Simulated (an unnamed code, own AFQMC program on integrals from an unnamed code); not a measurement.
# GaP (quintet): quantum Monte Carlo beside coupled cluster, aug-cc-pVDZ, part 2 of 2

unnamed code, Gaussian basis, and an in-house AFQMC program on its integrals; all values are calculated; aug-cc-pVDZ, frozen cores.

**12. Phaseless AFQMC, single-determinant trial on UHF**

It reads the integrals that the CCSD(T) run on this determinant wrote.

Command:

```bash
$ afqmc ham --method phaseless --trial hf --walkers 120 --populations 1 --least-time 40 --time-step 0.005 --steps-per-block 20 --equilibration-blocks 112 --max-blocks 600 --target-error 0.00102 --factor-cut 1e-05 --start spin_pure --seed 216 --taylor-order 6
```

Standard output:

```text
orbitals 44  electrons 6 2  factors 332 of 690
reference energy -2263.88143772 Eh
CCSD correlation -0.13398130 Eh in 12 cycles, weight of the determinant in the CISD state 0.8837
energy of the start -2263.881724 Eh
 block  time / (1/Eh)  mean weight  energy / Eh
     1     0.100  1.0002  -2263.898792
     2     0.200  1.0021  -2263.912829
     3     0.300  1.0002  -2263.923281
     4     0.400  1.0010  -2263.934587
     5     0.500  1.0006  -2263.945911
     6     0.600  1.0001  -2263.952211
     7     0.700  0.9996  -2263.952456
     8     0.800  0.9996  -2263.958863
     9     0.900  1.0000  -2263.962727
    10     1.000  0.9997  -2263.972183
    18     1.800  1.0001  -2263.995602
    35     3.500  0.9987  -2264.006586
    52     5.200  0.9997  -2264.018451
    69     6.900  0.9997  -2264.020398
    86     8.600  1.0002  -2264.025387
   103    10.300  0.9999  -2264.013032
   120    12.000  0.9996  -2264.024825
   137    13.700  0.9998  -2264.024421
   154    15.400  1.0000  -2264.010672
   171    17.100  0.9998  -2264.007017
   188    18.800  1.0009  -2264.010959
   205    20.500  1.0005  -2264.023039
   222    22.200  0.9977  -2264.022605
   239    23.900  1.0001  -2264.024036
   256    25.600  1.0003  -2264.013996
   273    27.300  1.0001  -2264.016760
   290    29.000  0.9997  -2264.024027
   307    30.700  1.0007  -2264.013181
   324    32.400  0.9988  -2264.001637
   341    34.100  0.9995  -2264.000983
   358    35.800  1.0000  -2264.001924
   375    37.500  1.0005  -2264.018815
   392    39.200  1.0001  -2264.026786
   409    40.900  1.0005  -2264.023906
   426    42.600  0.9998  -2264.026048
   443    44.300  0.9997  -2264.026576
   460    46.000  1.0001  -2264.015508
   477    47.700  1.0005  -2264.017276
   494    49.400  1.0009  -2264.013594
   511    51.100  0.9999  -2264.020569
   528    52.800  1.0000  -2264.030933
   545    54.500  0.9992  -2264.009014
   562    56.200  0.9998  -2264.019949
   579    57.900  1.0009  -2264.026615
   596    59.600  0.9997  -2264.020123
   613    61.300  1.0000  -2264.030295
   630    63.000  1.0008  -2264.011538
   647    64.700  1.0004  -2264.006355
   664    66.400  1.0007  -2264.009741
   681    68.100  0.9993  -2264.019611
   698    69.800  1.0007  -2264.016668
blocks merged  error / Eh  count
     1  0.000397  600
     2  0.000538  300
     4  0.000717  150
     8  0.000899  75
    16  0.001088  37
    32  0.001088  18
    64  0.000968  9
energy -2264.018919 +/- 0.001088 Eh
```

Energy -61607.0933 ± 0.0296 eV. Caveats: constraint bias not in the error.

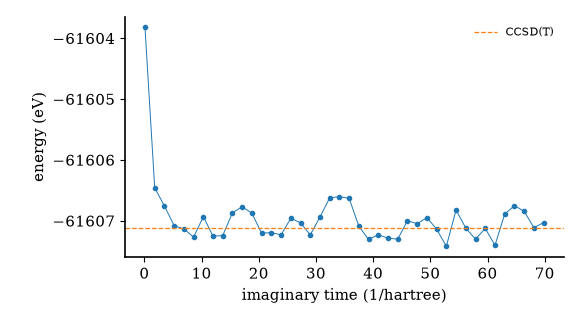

Block energies along the walk.

**13. Free-projection AFQMC, CISD trial on UHF**

It reads the integrals that the CCSD(T) run on this determinant wrote.

Command:

```bash
$ afqmc ham --method free --trial cisd --walkers 60 --time-step 0.03 --max-blocks 80 --target-error 0.00034 --factor-cut 1e-05 --seed 5510 --times 0,0.3,0.6,1.2,1.8,2.4,3.6,4.8,6 --taylor-order 8
```

Standard output:

```text
orbitals 44  electrons 6 2  factors 332 of 690
reference energy -2263.88143772 Eh
CCSD correlation -0.13398130 Eh in 12 cycles, weight of the determinant in the CISD state 0.8837
repeat  energy at the last time / Eh  error
    10  -2264.021585  0.001221
    20  -2264.021201  0.000786
    30  -2264.021492  0.000620
    40  -2264.021626  0.000518
    50  -2264.021826  0.000448
    60  -2264.021614  0.000406
    70  -2264.021795  0.000382
    80  -2264.021871  0.000360
time / (1/Eh)  energy / Eh  error  mean overlap
  0.00  -2264.015483  0.000069  1.1322
  0.30  -2264.017889  0.000106  1.1362
  0.60  -2264.019093  0.000109  1.1479
  1.20  -2264.020636  0.000140  1.1354
  1.80  -2264.021091  0.000162  1.1387
  2.40  -2264.021327  0.000163  1.1370
  3.60  -2264.022054  0.000265  1.1203
  4.80  -2264.021942  0.000262  1.1094
  6.00  -2264.021871  0.000360  1.1226
energy -2264.021871 +/- 0.000360 Eh
```

Energy -61607.1736 ± 0.0098 eV. Caveats: remainder of the start not in the error.

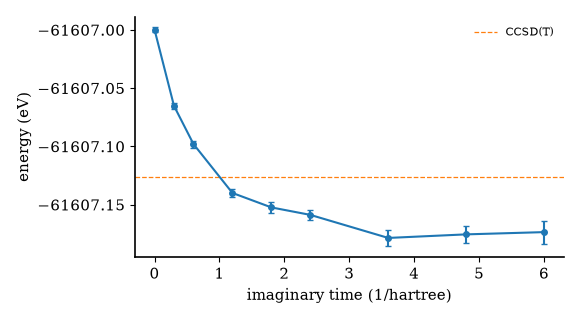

Energy against projection time, with error bars.

**14. All levels side by side**

On the UHF determinant, counted from CCSDT(Q) (a yardstick, not exact):

```
                                                             level  energy (eV)  from CCSDT(Q) (kcal/mol)  statistical error (kcal/mol)
                                                                HF  -61603.3522                    +87.94                                       
                                                               MP2  -61606.2144                    +21.94                                       
                                                              CCSD  -61606.9980                     +3.87                                       
                                                           CCSD(T)  -61607.1265                     +0.91                                       
                                                          CCSDT(Q)  -61607.1658                      0.00                                       
               Phaseless AFQMC, CISD trial, step 0.005, 60 walkers  -61607.1504                     +0.36                          0.21
Phaseless AFQMC, single-determinant trial, step 0.005, 120 walkers  -61607.0933                     +1.67                          0.68
          Free-projection AFQMC, CISD trial, step 0.03, 60 walkers  -61607.1736                     -0.18                          0.23
```

The functionals' totals stand on their own zeros and serve differences with other points: PBE -61649.802 eV; r2SCAN -61660.944 eV; PBE0 -61651.694 eV; B3LYP -61663.802 eV; wB97M-V -61658.597 eV; B2PLYP -61647.202 eV.

**15. Outcome**

What follows sums up all 2 parts.

```
                                                      quantity                  value
                                  CCSD(T) on UHF from CCSDT(Q)         +0.91 kcal/mol
              Phaseless AFQMC, CISD trial on UHF from CCSDT(Q)  +0.36 ± 0.21 kcal/mol
Phaseless AFQMC, single-determinant trial on UHF from CCSDT(Q)  +1.67 ± 0.68 kcal/mol
        Free-projection AFQMC, CISD trial on UHF from CCSDT(Q)  -0.18 ± 0.23 kcal/mol
```

What this shows: On UHF the phaseless walk with the CISD trial lies +0.36 kcal/mol from CCSDT(Q), within three error bars. Free projection has no constraint; at the last time it gives -0.18 ± 0.23 kcal/mol, and from a start that isn't spin pure other spins can mix in. Error bars are statistical and leave out the constraint, the time step and what remains of the start.
